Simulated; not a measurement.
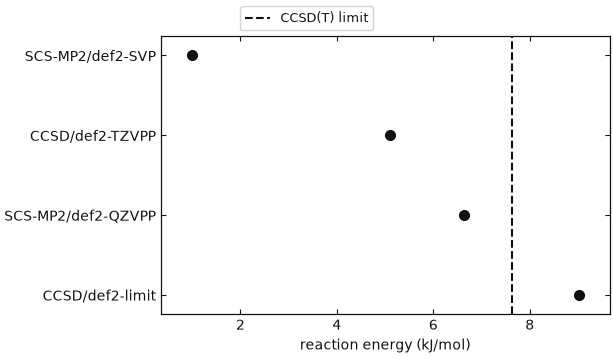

Electronic reaction energy of CH₃ClSn ([CH3][Sn][Cl]) [singlet] + GaH₂SF ([F][GaH][SH]) → CH₄SSn ([CH3][Sn][SH]) [singlet] + GaHClF ([F][GaH][Cl]) (SMILES in brackets) at several levels (functionals in def2-TZVPP unless a basis is named), isolated molecules at PBE0-D4 triple-zeta geometries, minima by their frequencies, no zero-point or thermal terms. The line is frozen-core CCSD(T) at the basis limit (MP2 extrapolated from triple and quadruple zeta, plus CCSD(T) less MP2 in a smaller set). The distance of SCS-MP2/def2-SVP, CCSD/def2-TZVPP and SCS-MP2/def2-QZVPP to the limit includes basis error. Core potentials past Kr.

Question: What range do the values span, the line included?

Answer: From 1.0 kJ/mol (SCS-MP2/def2-SVP) to 9.0 kJ/mol (CCSD/def2-limit).

Question: Give the values.

Answer:
```tsv
level	kJ/mol	less CCSD(T) limit
SCS-MP2/def2-SVP	1.0	−6.6
CCSD/def2-TZVPP	5.1	−2.5
SCS-MP2/def2-QZVPP	6.6	−1.0
CCSD/def2-limit	9.0	1.4
CCSD(T) limit	7.6	0.0
```

Known limits of this run: no scalar relativity up to krypton; outer-core shells are correlated without core-valence functions, which makes the correlated values less sure; spin-orbit coupling is left out, and with Sn it can shift these values.
